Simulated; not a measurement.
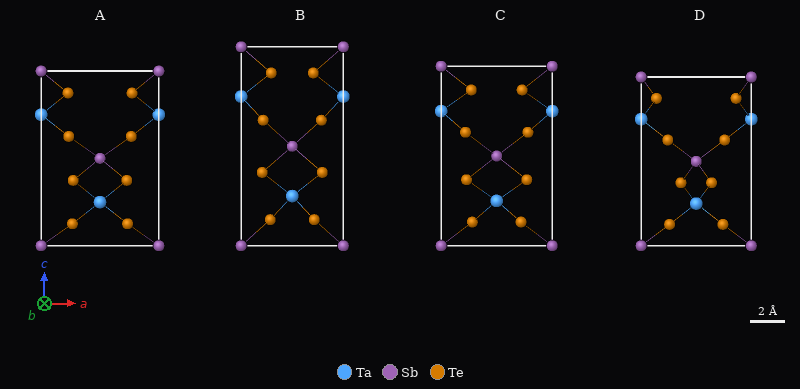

4 geometries from one relaxation of crystalline TaSbTe₄ (built on the BPO4-82 type type), in shuffled order. Style: ball-and-stick. Shown: the conventional cell (2 times the calculation's cell), along the b axis. Lengths and directions refer to the drawn axes.

These are results of an electronic-structure code, DFT, PBEsol, plane waves, PAW, not measurements. (plane-wave cutoff 420 eV; k-point mesh 4 × 4 × 4; occupations fermi dirac; smearing width 0.03 eV; no spin polarisation; cell and atoms relaxed; force threshold 0.01 eV/Å; at most 120 steps)

Order the frames from highest to lowest energy.

D, A, C, B. They are steps 0, 3, 6, 14, at +16.214 eV per cell of the calculation, +0.549 eV per cell of the calculation, +0.168 eV per cell of the calculation relative to the last. After 12 accepted moves (14 points after the start) the energy has fallen by 16.214 eV per cell of the calculation. Largest force component: 9 eV/Å at the start, 0.0036 eV/Å at the end. Pressure: 47.92 GPa at the start and 0.00 GPa at the end. At 2 points the geometry stayed and the basis and grid were re-selected for the new cell (energy shift of 10.3 meV per cell of the calculation at most each time). The largest moves relative to the cell, 0.95 Å, are those of Te atoms. Ta and Sb stay in place. The volume changes by +1.4 %, with a = b 6.524 → 6.050 Å (−7.3 %), c 9.992 → 11.780 Å (+17.9 %). Near-neighbour distances that change, for instance: Sb–Te 2.293 → 2.919 Å, Te–Te 3.562 → 4.187 Å, Ta–Te 2.197 → 2.609 Å. Among the angles between lasting bonds that change: Ta–Te–Sb 132.4° → 99.4°, Te–Ta–Te 111.8° → 115.2°, Te–Sb–Te 113.0° → 116.0°. The space group stays I-4 (No. 82).

The PBEsol relaxation behind this (6 atoms in its input) took 1.7 min of wall time on 2 threads of Arm Neoverse V1, with a peak memory of 0.54 GiB. Launch command: `dft run input.yaml --threads 2 --pin off --max-ram 2211MiB --backend cpu --events-out ev --progress --plain --runs-dir out`. The host was shared with other jobs. The program was a development build.
